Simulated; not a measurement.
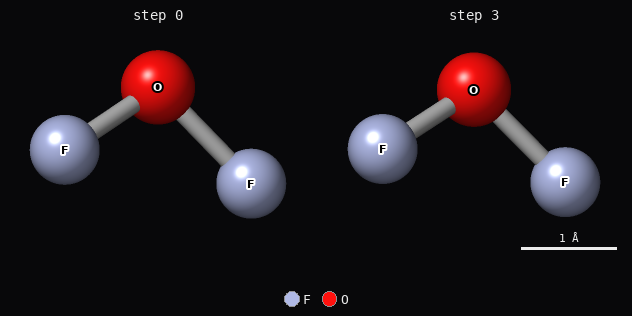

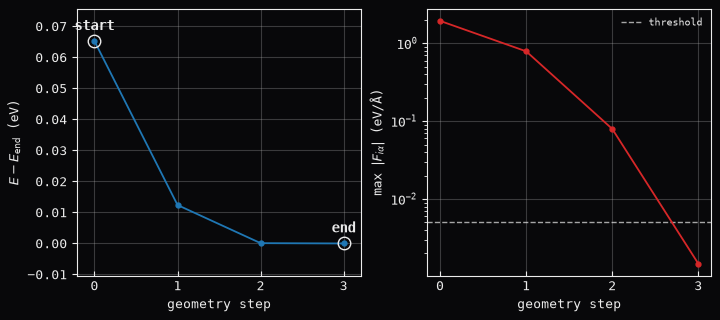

First and last geometry of a relaxation of OF2, with the history of the run. Style: ball-and-stick. Shown at a tilt.

The start comes from GFN2-xTB.

Theory: RKS PBE0-D4/def2-TZVP.

The input:
```yaml
crystal:
  periodic: [false, false, false]
  atoms:
    - {symbol: F, position_ang: [0.000000, 1.110576, -0.273729]}
    - {symbol: O, position_ang: [0.000000, 0.000000, 0.615890]}
    - {symbol: F, position_ang: [0.000000, -1.110576, -0.273729]}
basis:
  gaussian: {orbitals: def2-TZVP}
hamiltonian: {xc: pbe0, dispersion: d4}
relax: {f_tol: 0.005, max_steps: 150}
```

Launched with:
```bash
dft run in.yaml --threads 2 --pin off --events-out ev --progress --plain --max-ram 32768MiB --backend cpu
```

### What do the curves and the structures tell?

It converged. The energy falls by 0.065 eV in 3 geometry steps. Largest force component: 1.9 eV/Å at the start, 0.0015 eV/Å at the end. The largest moves after the best rigid fit, 0.027 Å, are those of F1 and F3. Largest moves by element: F 0.027 Å, O 0.026 Å. Near-neighbour distances that change, for instance: F1–O2 1.423 → 1.381 Å. The run took of the order of 5 core-seconds on a shared host.

Hardware used: 2 threads of AMD EPYC 7R13. The machine was shared, and the program was a development build.
